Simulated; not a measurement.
# Layer-resolved density of states of Cl/Mo(110)

The density of states of Cl/Mo(110), projected onto the atoms of each layer (PBE, 6 × 6 k-points in the plane). Symbols along the top name the layers, the dashed line is the Fermi level. The brightest or darkest 1 % of values share one colour.

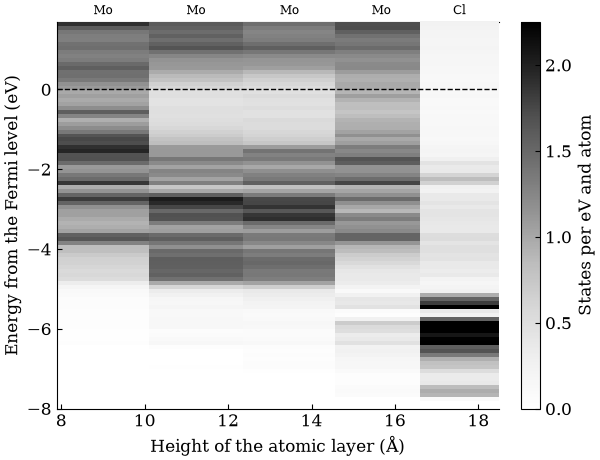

The filled Cl states in this window gather around −6.2 eV: 52 % of them lie within 0.75 eV of it. Within 1 eV of the Fermi level the Mo layer at 9.0 Å has the most states, 1.24 per eV and atom, and the Cl layer at 17.5 Å the fewest, 0.14. There is one Cl atom to 14.0 Å² of surface. Cl sits on the upper face alone, in hollows; whether it would rather sit elsewhere isn't told here. The lower face is bare. Only some of the empty bands were computed, so the map stops below the last of them and may lack states near its top.

Cost of the run (relaxation of atoms and DOS, PBE, Mo8Cl, 18 atoms, k-mesh 6×6×1, cutoff 420 eV): 7.2 min of wall time on 4 threads of Arm Neoverse V1, shared host.
